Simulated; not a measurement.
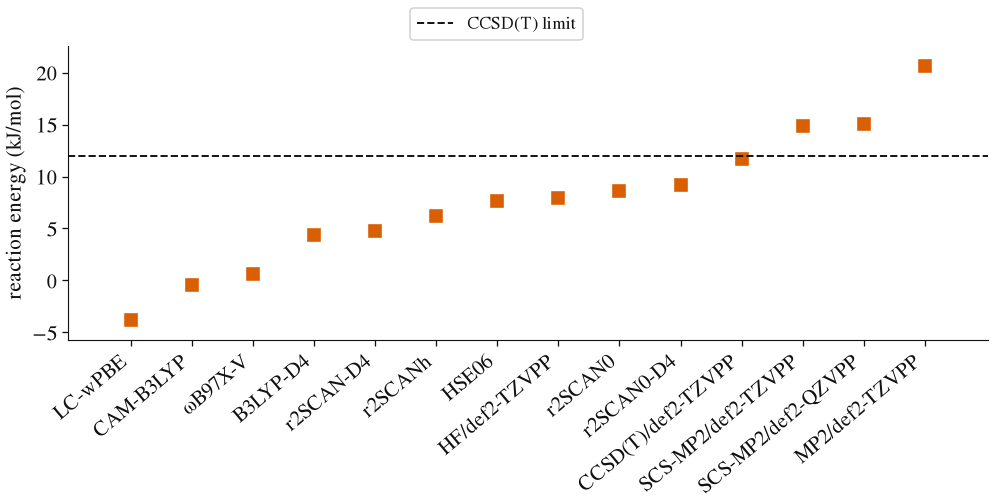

Electronic reaction energy of CH₄ClF₃MoO₂ (C[O][Mo]([OH])([F])([F])([F])[Cl]) + CH₃FO₂Si (FC1O[SiH2]O1) → CH₄F₄MoO₂ (C[O][Mo]([OH])([F])([F])([F])[F]) + CH₃ClO₂Si (ClC1O[SiH2]O1) (SMILES in brackets) at several levels (functionals in def2-TZVPP unless a basis is named), isolated molecules at PBE0-D4 triple-zeta geometries, minima by their frequencies, no zero-point or thermal terms. The line is frozen-core CCSD(T) at the basis limit (MP2 extrapolated from triple and quadruple zeta, plus CCSD(T) less MP2 in a smaller set). No dispersion term is added to LC-wPBE, CAM-B3LYP, r2SCANh, HSE06 and r2SCAN0. The distance of CCSD(T)/def2-TZVPP, SCS-MP2/def2-TZVPP, SCS-MP2/def2-QZVPP and MP2/def2-TZVPP to the limit includes basis error. Core potentials past Kr.

> What do zero-point energy and temperature add?

Zero-point change −2.4 kJ/mol; at 298.15 K and 1 bar the CCSD(T) limit plus thermal terms gives an enthalpy of reaction of 9.6 and a free energy of 7.3 kJ/mol (harmonic PBE0-D4 modes, ideal gas).

> Give the values.

```csv
level,kJ/mol,less CCSD(T) limit
LC-wPBE,−3.8,−15.7
CAM-B3LYP,−0.4,−12.3
ωB97X-V,0.6,−11.3
B3LYP-D4,4.4,−7.6
r2SCAN-D4,4.8,−7.1
r2SCANh,6.2,−5.7
HSE06,7.7,−4.3
HF/def2-TZVPP,7.9,−4.0
r2SCAN0,8.6,−3.3
r2SCAN0-D4,9.2,−2.8
CCSD(T)/def2-TZVPP,11.6,−0.3
SCS-MP2/def2-TZVPP,14.9,2.9
SCS-MP2/def2-QZVPP,15.0,3.1
MP2/def2-TZVPP,20.6,8.7
CCSD(T) limit,11.9,0.0
```

Note: outer-core shells are correlated without core-valence functions, which makes the correlated values less sure.
